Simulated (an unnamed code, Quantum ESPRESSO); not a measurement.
# The work function of Pt(111), 5 layers, level by level, part 3 of 6

Aim: the work function of each face of Pt(111), 5 layers, and how it moves with functional, pseudopotentials and boundary condition.

Quantum ESPRESSO 7.5; plane-wave DFT, PBE, GBRV ultrasoft pseudopotentials; geometry and cross-check by the unnamed code with PAW datasets.

So far. Step 4 (Potential by pp.x): The vacuum is flat to 0.2 meV/Å, so its level is well defined. Inside the slab the curve depends on the local part of the pseudopotentials; only the vacuum level has a meaning of its own. Step 5 (Planar and running averages): Where the running mean is not flat inside, average.x's window, rounded to the grid, doesn't match the spacings there.

## 6. Valence density

plot_num = 0 writes the valence density.

rho.in reads:

```
&inputpp
  prefix = 'scf'
  outdir = './out'
  filplot = 'rho.dat'
  plot_num = 0
/
```

Launch:

```
> OMP_NUM_THREADS=1 mpirun -n 4 pp.x -in rho.in > rho.out
```

The program printed:

```text
[banner, memory and clock lines left out]
Program POST-PROC v.7.5 starts

          URL

     ./out/scf.save/

     IMPORTANT: XC functional enforced from input :
     Exchange-correlation= PBE
                           (   1   4   3   4   0   0   0)
     Any further DFT definition will be discarded
     Please, verify this is what you really want

     negative rho (up, down):  8.707E-01 0.000E+00

     Calling punch_plot, plot_num =   0
     Writing data to file  rho.dat
     Message from routine chdens:
     namelist plot not found or invalid, exiting
```

Hardware: 4 MPI ranks of Intel Xeon Platinum 8488C (Sapphire Rapids), shared host.

This step gave:

```
electrons by integration : 80.00 e
```

The valence density, planar mean oscillates, so the rows of the table below give means over windows of 2.5 Å about each position, cut where the curve ends. Its maxima inside the range that stand out by 2 % of the span (Å: e/Å³): 7.7: 1.80, 8.1: 1.80, 10.0: 1.82, 10.4: 1.82, 12.3: 1.82, 12.8: 1.82, 14.6: 1.82, 15.1: 1.82, 16.9: 1.80, 17.4: 1.80. Its minima: 7.9: 1.67, 9.0: 0.286, 10.2: 1.68, 11.4: 0.299, 12.5: 1.69, 13.7: 0.299, 14.8: 1.68, 16.0: 0.286, 17.2: 1.67.

Mean over planes. Valence density, planar mean against z; means over each step:

```
z (Å)  valence density, planar mean (e/Å³)
  2.5                               4.4e-6
  5.0                              0.00496
  7.5                                0.919
 10.0                                0.985
 12.5                                0.984
 15.0                                0.983
 17.5                                0.927
 20.0                              0.00582
 22.5                               5.1e-6
```

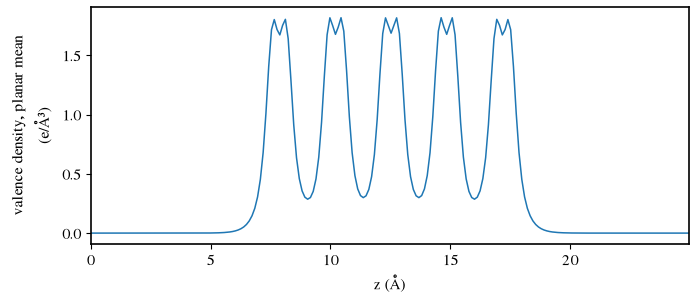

Valence density, planar mean against z.

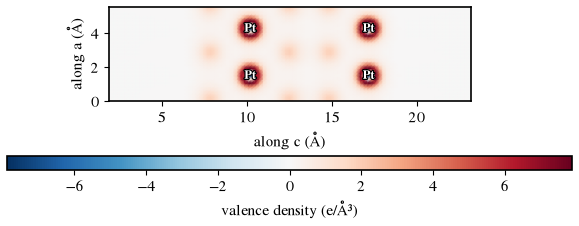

Valence density in the ca plane at fractional y = 0.000, with atoms of Pt within 0.2 Å of it. It is the smooth field of the valence electrons, not physical close to the nuclei. The map starts off the cell's origin, so that atoms lie inside it. The far vacuum is left out of the map.

The density integrates to 80.000 electrons, as the 80 of the input ask.

## 7. Projected density of states

projwfc.x splits the states by atom and orbital; the spilling says how much the atomic basis misses.

pdos.in reads:

```
&projwfc
  prefix = 'scf'
  outdir = './out'
  filpdos = 'pdos'
  Emin = -0.997
  Emax = 11.003
  DeltaE = 0.1
  ngauss = 0
  degauss = 0.01
/
```

Launch:

```
> OMP_NUM_THREADS=1 mpirun -n 4 projwfc.x -in pdos.in > pdos.out
```

The program printed:

```text
[banner, memory and clock lines left out]
Program PROJWFC v.7.5 starts

          URL

     ./out/scf.save/

     IMPORTANT: XC functional enforced from input :
     Exchange-correlation= PBE
                           (   1   4   3   4   0   0   0)
     Any further DFT definition will be discarded
     Please, verify this is what you really want

     negative rho (up, down):  8.707E-01 0.000E+00

     Gaussian broadening (read from input): ngauss,degauss=   0    0.010000

     Calling projwave ....
     one sub-group per band group will be used

     linear algebra parallelized on   4 procs

  Problem Sizes
  natomwfc =           60
  nx       =           30
  nbnd     =           48
  nkstot   =           19
  npwx     =         1239
  nkb      =           90

     Atomic states used for projection
     (read from pseudopotential files):

     state #   1: atom   1 (Pt ), wfc  1 (l=1 m= 1)
     state #   2: atom   1 (Pt ), wfc  1 (l=1 m= 2)
     state #   3: atom   1 (Pt ), wfc  1 (l=1 m= 3)
     state #   4: atom   1 (Pt ), wfc  2 (l=2 m= 1)
     state #   5: atom   1 (Pt ), wfc  2 (l=2 m= 2)
     state #   6: atom   1 (Pt ), wfc  2 (l=2 m= 3)
     state #   7: atom   1 (Pt ), wfc  2 (l=2 m= 4)
     state #   8: atom   1 (Pt ), wfc  2 (l=2 m= 5)
     state #   9: atom   1 (Pt ), wfc  3 (l=0 m= 1)
     state #  10: atom   1 (Pt ), wfc  4 (l=1 m= 1)
     state #  11: atom   1 (Pt ), wfc  4 (l=1 m= 2)
     state #  12: atom   1 (Pt ), wfc  4 (l=1 m= 3)
     state #  13: atom   2 (Pt ), wfc  1 (l=1 m= 1)
     state #  14: atom   2 (Pt ), wfc  1 (l=1 m= 2)
     state #  15: atom   2 (Pt ), wfc  1 (l=1 m= 3)
     state #  16: atom   2 (Pt ), wfc  2 (l=2 m= 1)
     state #  17: atom   2 (Pt ), wfc  2 (l=2 m= 2)
     state #  18: atom   2 (Pt ), wfc  2 (l=2 m= 3)
     state #  19: atom   2 (Pt ), wfc  2 (l=2 m= 4)
     state #  20: atom   2 (Pt ), wfc  2 (l=2 m= 5)
     state #  21: atom   2 (Pt ), wfc  3 (l=0 m= 1)
     state #  22: atom   2 (Pt ), wfc  4 (l=1 m= 1)
     state #  23: atom   2 (Pt ), wfc  4 (l=1 m= 2)
     state #  24: atom   2 (Pt ), wfc  4 (l=1 m= 3)
     state #  25: atom   3 (Pt ), wfc  1 (l=1 m= 1)
     state #  26: atom   3 (Pt ), wfc  1 (l=1 m= 2)
     state #  27: atom   3 (Pt ), wfc  1 (l=1 m= 3)
     state #  28: atom   3 (Pt ), wfc  2 (l=2 m= 1)
     state #  29: atom   3 (Pt ), wfc  2 (l=2 m= 2)
     state #  30: atom   3 (Pt ), wfc  2 (l=2 m= 3)
     state #  31: atom   3 (Pt ), wfc  2 (l=2 m= 4)
     state #  32: atom   3 (Pt ), wfc  2 (l=2 m= 5)
     state #  33: atom   3 (Pt ), wfc  3 (l=0 m= 1)
     state #  34: atom   3 (Pt ), wfc  4 (l=1 m= 1)
     state #  35: atom   3 (Pt ), wfc  4 (l=1 m= 2)
     state #  36: atom   3 (Pt ), wfc  4 (l=1 m= 3)
     state #  37: atom   4 (Pt ), wfc  1 (l=1 m= 1)
     state #  38: atom   4 (Pt ), wfc  1 (l=1 m= 2)
     state #  39: atom   4 (Pt ), wfc  1 (l=1 m= 3)
     state #  40: atom   4 (Pt ), wfc  2 (l=2 m= 1)
     state #  41: atom   4 (Pt ), wfc  2 (l=2 m= 2)
     state #  42: atom   4 (Pt ), wfc  2 (l=2 m= 3)
     state #  43: atom   4 (Pt ), wfc  2 (l=2 m= 4)
     state #  44: atom   4 (Pt ), wfc  2 (l=2 m= 5)
     state #  45: atom   4 (Pt ), wfc  3 (l=0 m= 1)
     state #  46: atom   4 (Pt ), wfc  4 (l=1 m= 1)
     state #  47: atom   4 (Pt ), wfc  4 (l=1 m= 2)
     state #  48: atom   4 (Pt ), wfc  4 (l=1 m= 3)
     state #  49: atom   5 (Pt ), wfc  1 (l=1 m= 1)
     state #  50: atom   5 (Pt ), wfc  1 (l=1 m= 2)
     state #  51: atom   5 (Pt ), wfc  1 (l=1 m= 3)
     state #  52: atom   5 (Pt ), wfc  2 (l=2 m= 1)
     state #  53: atom   5 (Pt ), wfc  2 (l=2 m= 2)
     state #  54: atom   5 (Pt ), wfc  2 (l=2 m= 3)
     state #  55: atom   5 (Pt ), wfc  2 (l=2 m= 4)
     state #  56: atom   5 (Pt ), wfc  2 (l=2 m= 5)
     state #  57: atom   5 (Pt ), wfc  3 (l=0 m= 1)
     state #  58: atom   5 (Pt ), wfc  4 (l=1 m= 1)
     state #  59: atom   5 (Pt ), wfc  4 (l=1 m= 2)
     state #  60: atom   5 (Pt ), wfc  4 (l=1 m= 3)

[... projections of each state ...]
Lowdin Charges:

     Atom #   1: total charge =  15.9931, s =  0.4422,
     Atom #   1: total charge =  15.9931, p =  6.8535, pz=  2.1878, px=  2.3328, py=  2.3328,
     Atom #   1: total charge =  15.9931, d =  8.6974, dz2=  1.7525, dxz=  1.8323, dyz=  1.8323, dx2-y2=  1.6402, dxy=  1.6402,
     Atom #   2: total charge =  15.9888, s =  0.3537,
     Atom #   2: total charge =  15.9888, p =  6.9971, pz=  2.3343, px=  2.3314, py=  2.3314,
     Atom #   2: total charge =  15.9888, d =  8.6380, dz2=  1.6394, dxz=  1.7997, dyz=  1.7997, dx2-y2=  1.6996, dxy=  1.6996,
     Atom #   3: total charge =  15.9818, s =  0.3530,
     Atom #   3: total charge =  15.9818, p =  6.9960, pz=  2.3274, px=  2.3343, py=  2.3343,
     Atom #   3: total charge =  15.9818, d =  8.6328, dz2=  1.6790, dxz=  1.7664, dyz=  1.7664, dx2-y2=  1.7105, dxy=  1.7105,
     Atom #   4: total charge =  15.9888, s =  0.3537,
     Atom #   4: total charge =  15.9888, p =  6.9971, pz=  2.3343, px=  2.3314, py=  2.3314,
     Atom #   4: total charge =  15.9888, d =  8.6380, dz2=  1.6394, dxz=  1.7997, dyz=  1.7997, dx2-y2=  1.6996, dxy=  1.6996,
     Atom #   5: total charge =  15.9931, s =  0.4422,
     Atom #   5: total charge =  15.9931, p =  6.8535, pz=  2.1878, px=  2.3328, py=  2.3328,
     Atom #   5: total charge =  15.9931, d =  8.6974, dz2=  1.7525, dxz=  1.8323, dyz=  1.8323, dx2-y2=  1.6402, dxy=  1.6402,
     Spilling Parameter:   0.0007
```

This step gave:

| Quantity | Value |
| --- | --- |
| spilling of the projection | 7.00e-4 |

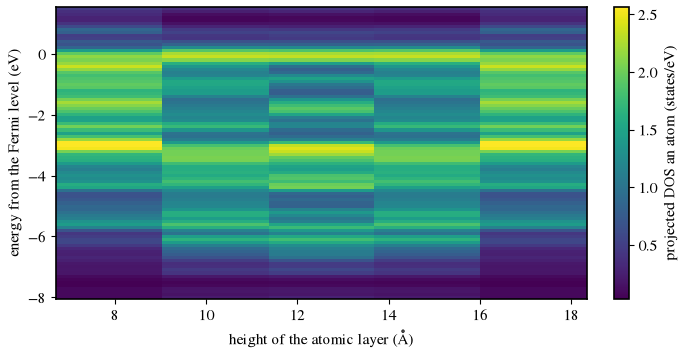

Projected DOS an atom over height of the atomic layer and energy from the Fermi level. Columns are the atomic layers from the bottom up.

The atomic orbitals miss 0.1 % of the occupied states; for empty states the projections can miss much more.

## 8. SCF with pw.x: open boundaries by the effective screening medium

The effective screening medium with bc1 puts vacuum on both sides and removes the images along the normal. The slab must sit about z = 0, symmetry is kept, and the .esm1 file holds the planar potential.

esm.in reads:

```
&control
  prefix = 'esm'
  outdir = './out'
  pseudo_dir = './pseudo'
  calculation = 'scf'
  tprnfor = .true.
/
&system
  ibrav = 0
  nat = 5
  ntyp = 1
  ecutwfc = 40
  ecutrho = 200
  occupations = 'smearing'
  smearing = 'mv'
  degauss = 0.02
  assume_isolated = 'esm'
  esm_bc = 'bc1'
/
&electrons
  conv_thr = 1e-07
  mixing_beta = 0.4
  electron_maxstep = 120
  mixing_mode = 'local-TF'
/
ATOMIC_SPECIES
  Pt  195.0840  pt_pbe_v1.4.uspp.F.UPF
CELL_PARAMETERS angstrom
  2.77185858225975 0.00000000002887 0.00000000000000
  1.38592929110487 2.40049994794929 0.00000000000000
  0.00000000000000 0.00000000000000 25.05285222090000
ATOMIC_POSITIONS crystal
  Pt  0.666666666667 0.666666666667 -0.185907632749
  Pt  0.000000000000 -0.000000000000 -0.092341273431
  Pt  0.333333333333 0.333333333333 -0.000000037527
  Pt  0.666666666667 0.666666666667 0.092341227019
  Pt  -0.000000000000 0.000000000000 0.185907632749
K_POINTS automatic
  12 12 1 0 0 0
```

Launch:

```
> OMP_NUM_THREADS=1 mpirun -n 4 pw.x -nk 4 -in esm.in > esm.out
```

The program printed:

```text
[banner, memory and clock lines left out]
Program PWSCF v.7.5 starts
[citation notice left out]

[...]
Message from routine setup:
[...]
bravais-lattice index     =            0
     lattice parameter (alat)  =       5.2381  a.u.
     unit-cell volume          =    1124.9327 (a.u.)^3
     number of atoms/cell      =            5
     number of atomic types    =            1
     number of electrons       =        80.00
     number of Kohn-Sham states=           48
     kinetic-energy cutoff     =      40.0000  Ry
     charge density cutoff     =     200.0000  Ry
     scf convergence threshold =      1.0E-07
     mixing beta               =       0.4000
     number of iterations used =            8  local-TF  mixing
     Exchange-correlation=  SLA  PW   PBX  PBC
                           (   1   4   3   4   0   0   0)

     Effective Screening Medium Method
     Boundary Conditions: Vacuum-Slab-Vacuum
     total charge in unit cell        =   0.0000
     grid points for fit at edges     =        4

[...]
PseudoPot. # 1 for Pt read from file:
     ./pseudo/pt_pbe_v1.4.uspp.F.UPF
     Pseudo is Ultrasoft + core correction, Zval = 16.0
     Generated by new atomic code, or converted to UPF format
     Using radial grid of  985 points,  6 beta functions with:
                l(1) =   0
                l(2) =   0
                l(3) =   1
                l(4) =   1
                l(5) =   2
                l(6) =   2
     Q(r) pseudized with  8 coefficients,  rinner =    1.300   1.300   1.300
                                                       1.300   1.300

     atomic species   valence    mass     pseudopotential
     Pt               16.00   195.08400     Pt( 1.00)

     12 Sym. Ops., with inversion, found ( 6 have fractional translation)

[...]
number of k points=    19  Marzari-Vanderbilt smearing, width (Ry)=  0.0200
[...]
Dense  grid:    53811 G-vectors     FFT dimensions: (  24,  24, 216)

     Smooth grid:    38531 G-vectors     FFT dimensions: (  24,  24, 192)

     Initial potential from superposition of free atoms

     starting charge      77.4999, renormalised to      80.0000

     negative rho (up, down):  9.323E-01 0.000E+00
     Starting wfcs are   60 randomized atomic wfcs

     Self-consistent Calculation

     iteration #  1     ecut=    40.00 Ry     beta= 0.40
     Davidson diagonalization with overlap
     ethr =  1.00E-02,  avg # of iterations =  7.8

     negative rho (up, down):  8.998E-01 0.000E+00

     total energy              =   -1053.69380027 Ry
     estimated scf accuracy    <       7.06075321 Ry

     iteration #  2     ecut=    40.00 Ry     beta= 0.40
[...]
negative rho (up, down):  8.817E-01 0.000E+00

[...]
total energy              =   -1053.05148410 Ry
     estimated scf accuracy    <       2.36762926 Ry

     iteration #  3     ecut=    40.00 Ry     beta= 0.40
[...]
negative rho (up, down):  8.998E-01 0.000E+00

[...]
total energy              =   -1053.15346181 Ry
     estimated scf accuracy    <       0.24962056 Ry

     iteration #  4     ecut=    40.00 Ry     beta= 0.40
[...]
c_bands:  1 eigenvalues not converged
     c_bands:  1 eigenvalues not converged
     c_bands:  2 eigenvalues not converged
     c_bands:  2 eigenvalues not converged
     c_bands:  3 eigenvalues not converged
[...]
negative rho (up, down):  9.072E-01 0.000E+00

[...]
total energy              =   -1053.35482725 Ry
     estimated scf accuracy    <       0.06331879 Ry

     iteration #  5     ecut=    40.00 Ry     beta= 0.40
[...]
negative rho (up, down):  9.143E-01 0.000E+00

[...]
total energy              =   -1053.36797041 Ry
     estimated scf accuracy    <       0.02223389 Ry

     iteration #  6     ecut=    40.00 Ry     beta= 0.40
[...]
negative rho (up, down):  9.238E-01 0.000E+00

[...]
total energy              =   -1053.36999370 Ry
     estimated scf accuracy    <       0.01105363 Ry

[...]
iteration # 19     ecut=    40.00 Ry     beta= 0.40
[...]
negative rho (up, down):  8.708E-01 0.000E+00

[...]
total energy              =   -1053.38570267 Ry
     estimated scf accuracy    <       0.00000126 Ry

     iteration # 20     ecut=    40.00 Ry     beta= 0.40
[...]
negative rho (up, down):  8.707E-01 0.000E+00

[...]
total energy              =   -1053.38581879 Ry
     estimated scf accuracy    <       0.00000092 Ry

     iteration # 21     ecut=    40.00 Ry     beta= 0.40
[...]
negative rho (up, down):  8.708E-01 0.000E+00

[...]
total energy              =   -1053.38582313 Ry
     estimated scf accuracy    <       0.00000043 Ry

     iteration # 22     ecut=    40.00 Ry     beta= 0.40
[...]
negative rho (up, down):  8.707E-01 0.000E+00

[...]
End of self-consistent calculation

          k = 0.0000 0.0000 0.0000 (  4751 PWs)   bands (ev):

   -58.6317 -58.4295 -58.3710 -58.3710 -58.3278 -58.2668 -58.2668 -58.2630
   -58.2630 -57.8404 -57.8404 -57.8402 -57.8402 -57.7070 -57.7064 -15.3560
   -14.3658 -13.3709 -12.7161 -12.6891  -9.7062  -9.5877  -9.3577  -9.3577
    -9.2105  -9.2105  -9.1341  -9.0985  -9.0985  -8.6557  -8.6557  -8.6454
    -8.6454  -8.1208  -7.3149  -7.3149  -7.0583  -7.0583  -6.5797  -6.5797
    -6.0088  -6.0088  -5.9199  -5.7625  -5.7625  -5.2783  -0.7352  -0.2627

          k =-0.0000 0.0962 0.0000 (  4823 PWs)   bands (ev):

   -58.6253 -58.4359 -58.3857 -58.3774 -58.3324 -58.2885 -58.2863 -58.2729
   -58.2687 -57.8646 -57.8644 -57.8464 -57.8462 -57.7044 -57.7039 -15.1098
   -14.1245 -13.1269 -12.4835 -12.4441  -9.8049  -9.7414  -9.5074  -9.2858
    -9.2065  -9.1779  -9.1072  -9.0704  -8.9172  -8.7939  -8.7147  -8.4970
    -8.4696  -8.4432  -7.4930  -7.4528  -7.0524  -7.0466  -6.8458  -6.6455
    -6.5888  -6.1052  -6.0133  -5.7538  -4.9467  -4.1206  -0.5682  -0.0771

[...]
the Fermi energy is    -5.7376 ev

!    total energy              =   -1053.38582142 Ry
     estimated scf accuracy    <       0.00000006 Ry
     smearing contrib. (-TS)   =      -0.00157944 Ry
     internal energy E=F+TS    =   -1053.38424198 Ry

     The total energy is F=E-TS. E is the sum of the following terms:
     one-electron contribution =   24346.00859155 Ry
     hartree contribution      =  -12182.48866024 Ry
     xc contribution           =    -284.31921978 Ry
     ewald contribution        =  -12932.58495351 Ry

     convergence has been achieved in  22 iterations

     negative rho (up, down):  8.707E-01 0.000E+00

     Forces acting on atoms (cartesian axes, Ry/au):

     atom    1 type  1   force =     0.00000000    0.00000000    0.00140394
     atom    2 type  1   force =     0.00000000    0.00000000    0.00090801
     atom    3 type  1   force =    -0.00000000   -0.00000000    0.00000000
     atom    4 type  1   force =     0.00000000    0.00000000   -0.00090801
     atom    5 type  1   force =     0.00000000    0.00000000   -0.00140394

     Total force =     0.002365     Total SCF correction =     0.001042
     SCF correction compared to forces is large: reduce conv_thr to get better values

[...]
```

Read from the output:

| Property | Result |
| --- | --- |
| free energy | -14332.0442 eV |
| Fermi energy | -5.738 eV |
| vacuum line at the lower end of the cell, over the Fermi level | 5.737 eV |
| vacuum line at the upper end of the cell, over the Fermi level | 5.738 eV |

The potential energy, planar mean oscillates, so the rows of the table below give means over windows of 2.32 Å about each position, cut where the curve ends. Its maxima inside the range that stand out by 2 % of the span (Å: eV): -3.5: 0.488, -1.2: -0.0273, 1.2: -0.0269, 3.5: 0.489. Its minima: -4.6: -25.0, -2.3: -25.3, 0.0: -25.4, 2.3: -25.3, 4.6: -25.0.

Electrostatic potential energy of an electron; zero at the Fermi level. Potential energy, planar mean against z; means over each step:

```csv
z (Å),"potential energy, planar mean (eV)"
-11.37,5.74
-9.05,5.74
-6.73,4.85
-4.41,-11.4
-2.09,-11.9
0.23,-12.0
2.55,-11.8
4.87,-10.9
7.19,5.50
9.51,5.74
11.83,5.74
```

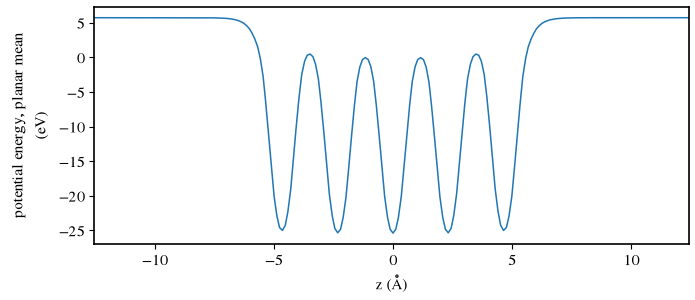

Potential energy, planar mean against z.

The vacuum levels are read from the outermost 0.7 Å of the cell on either side.

The run needed 22 iterations to bring the estimated error under 1e-07 Ry; the largest force on any atom, held or free, is 0.04 eV/Å.

The upper level is 5.738 eV against 5.738 eV from the periodic run.

[end of part 3 of 6]

[Logs are printed without paths, hosts, clocks, repeated set-up lines and the standing remarks that a program may print on its own settings, such as how far it seeks lower states.]

[Hosts, paths, dates, database ids (printed as entryN), source tags and the programs' standing remarks are cut or masked in the printed files.]

[Maps of the electrostatic potential energy from the unnamed code leave out the sawtooth potential of an applied field or a dipole correction, so their vacuum need not be flat; planar profiles and work functions include it.]
